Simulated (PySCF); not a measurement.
# Excited-state calculation, with input and output: Si4NH11S

The run: excited-state calculation of Si4NH11S, SMILES [SiH3]S[SiH2]N([SiH3])[SiH3]. Method and program: TDDFT PBE0/def2-SVPD, vertical, gas phase, core orbitals frozen in the response (PySCF 2.14.0).

The geometry comes from this level: GFN2-xTB.

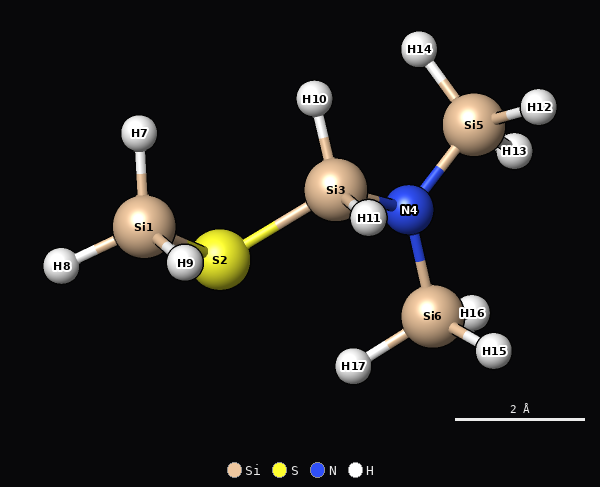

Figure 1. The structure (ball-and-stick view, seen at a tilt; atoms are numbered from 1 in the order of the input). Bond lengths as drawn: H–Si 1.45 to 1.47 Å, N–Si 1.73 to 1.75 Å and S–Si 2.14 Å.

Summary:

| quantity | value |
| --- | --- |
| outcome | converged |
| total energy | −1616.401006 hartree |
| HOMO | −7.31 eV |
| LUMO | −0.47 eV |
| dipole moment | 0.82 D |
| mean polarisability | 133.35 a.u. |
| lowest singlet excitation | 5.67 eV |
| hardware | 1 CPU thread, shared host |
| wall time | 49 s |
| peak memory | 0.9 GiB |

Input:
```
{"job": {"kind": "uv", "xc": "PBE0", "basis": "def2-SVPD", "nstates": 6, "ntriplets": 2}, "charge": 0, "multiplicity": 1}
Si     3.458114    -0.266135    -1.106563
S      1.507987     0.581676    -1.347017
Si     0.416295    -0.467039     0.164316
N     -1.211694     0.103621     0.176871
Si    -2.481097    -1.058895     0.465390
Si    -1.518842     1.826606     0.291140
H      3.367941    -1.718700    -1.202345
H      4.214443     0.320392    -2.198441
H      3.979814     0.112832     0.202256
H      0.432817    -1.883106    -0.179579
H      1.082236    -0.232885     1.446626
H     -2.454801    -1.457498     1.876894
H     -3.744544    -0.416833     0.123071
H     -2.225871    -2.221404    -0.382596
H     -1.363839     2.233223     1.693434
H     -2.894928     2.026194    -0.153469
H     -0.571028     2.529982    -0.560549
```

The first line tells a small driver script what to run in PySCF; the rest is the geometry in Å.

Run as:
```bash
OMP_NUM_THREADS=1 python <driver script> task.json out
```

Log:
```
coarse grid: 16008 points
cycle   1  E = -1616.1692835872  dE =  1.883e-01  |g| = 4.693e-01  |ddm| = 4.997e+00
cycle   2  E = -1616.1026133925  dE =  6.667e-02  |g| = 6.982e-01  |ddm| = 1.669e+00
cycle   3  E = -1616.2191904321  dE = -1.166e-01  |g| = 8.126e-02  |ddm| = 9.986e-01
cycle   4  E = -1616.2207111913  dE = -1.521e-03  |g| = 3.127e-02  |ddm| = 1.832e-01
cycle   5  E = -1616.2210193220  dE = -3.081e-04  |g| = 6.020e-03  |ddm| = 7.118e-02
cycle   6  E = -1616.2210321496  dE = -1.283e-05  |g| = 9.036e-04  |ddm| = 1.494e-02
cycle   7  E = -1616.2210324220  dE = -2.724e-07  |g| = 2.938e-04  |ddm| = 2.315e-03
final grid: 129536 points
cycle   8  E = -1616.4009980351  dE = -1.266e-05  |g| = 5.709e-03  |ddm| = 7.497e-02
cycle   9  E = -1616.4009876849  dE =  1.035e-05  |g| = 8.664e-03  |ddm| = 2.163e-02
cycle  10  E = -1616.4010061792  dE = -1.849e-05  |g| = 8.405e-04  |ddm| = 1.197e-02
cycle  11  E = -1616.4010063615  dE = -1.823e-07  |g| = 1.465e-04  |ddm| = 1.589e-03
cycle  12  E = -1616.4010063690  dE = -7.471e-09  |g| = 3.382e-05  |ddm| = 3.844e-04
cycle  13  E = -1616.4010063694  dE = -4.147e-10  |g| = 7.302e-06  |ddm| = 8.828e-05
```

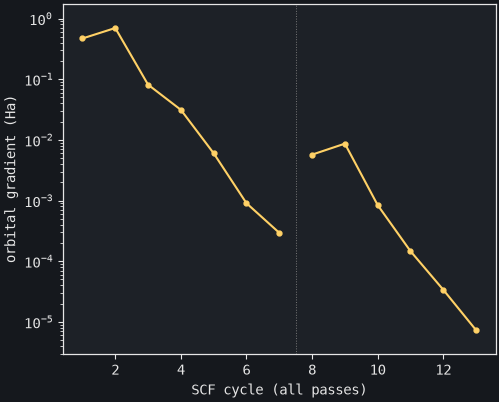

Figure 2. Convergence of the self-consistent field: orbital gradient against the SCF cycle. The dotted line marks the change from a coarse to the final integration grid. The first 7 cycles use a coarse grid, the final grid takes over at cycle 8, and the field converges after 13 cycles in all.

```
converged SCF energy = -1616.4010063694

Static polarisability (au): isotropic 133.348, principal 109.943 124.900 165.200

Singlet excitations
state   eV       nm        f      main configurations
  1   5.6706    218.6   0.00456   H->L 0.94
  2   5.8830    210.7   0.01306   H->L+1 0.94
  3   5.9206    209.4   0.00176   H-1->L 0.94
  4   6.1578    201.3   0.00031   H->L+2 0.95
  5   6.4016    193.7   0.02618   H-1->L+1 0.81, H-1->L+2 0.13
  6   6.7906    182.6   0.01416   H->L+3 0.64, H->L+4 0.17

Triplet excitations (Tamm-Dancoff, eV): 5.5272 5.5830
```

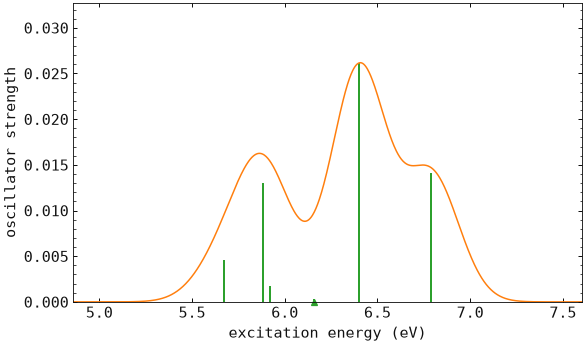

Figure 3. Computed excitations as sticks (degenerate states added up, dark ones marked on the axis), with a Gaussian envelope of 0.35 eV full width at half maximum, scaled to the tallest. Of the 6 states the lowest lies at 5.67 eV (f = 0.005); the strongest line is at 6.40 eV, or 194 nm (f = 0.026).

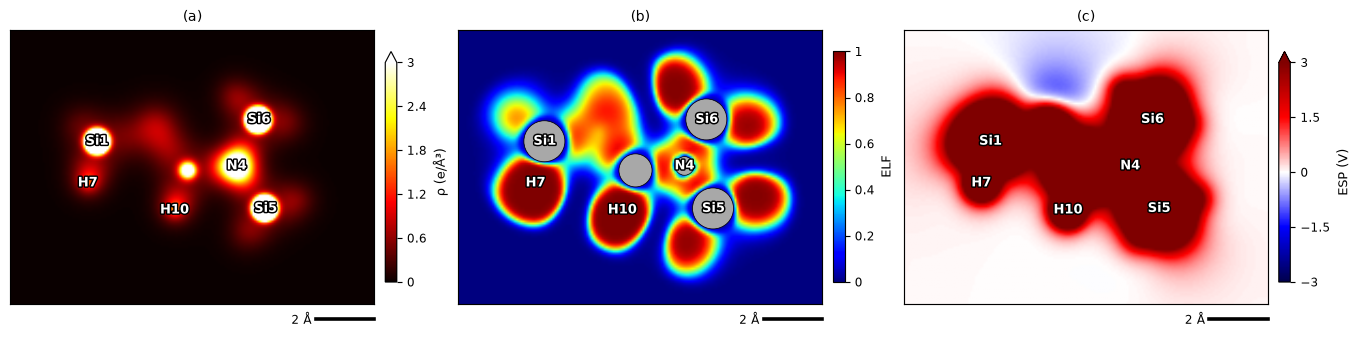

Figure 4. (a) electron density; (b) ELF; (c) molecular electrostatic potential on the plane of atoms Si5, N4 and Si6. Grey discs, where drawn, cover atomic cores. Si–H (1.46 Å): ρ is about 0.81 e/Å³ halfway; the ELF climbs to about 1 towards the hydrogen, as it does in any bond to H.

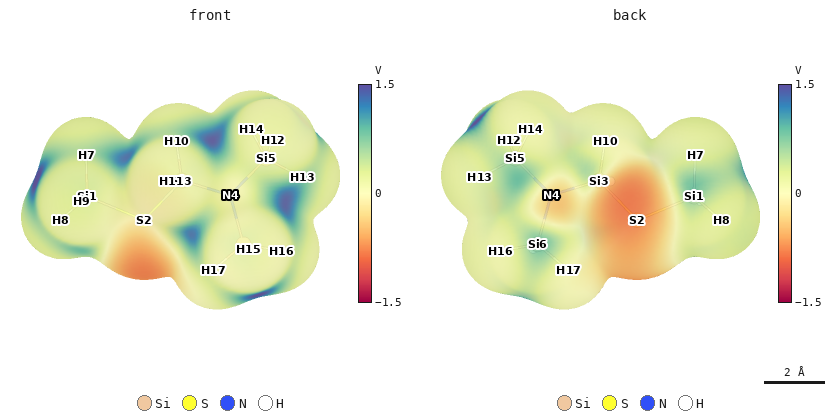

Figure 5. The molecular electrostatic potential painted on the density surface at 0.002 e/bohr³, seen face on and from behind; red is negative and blue positive. Its dipole moment is 0.82 D.

Hardware used: one thread of Arm Neoverse V2. The machine was shared with other jobs.
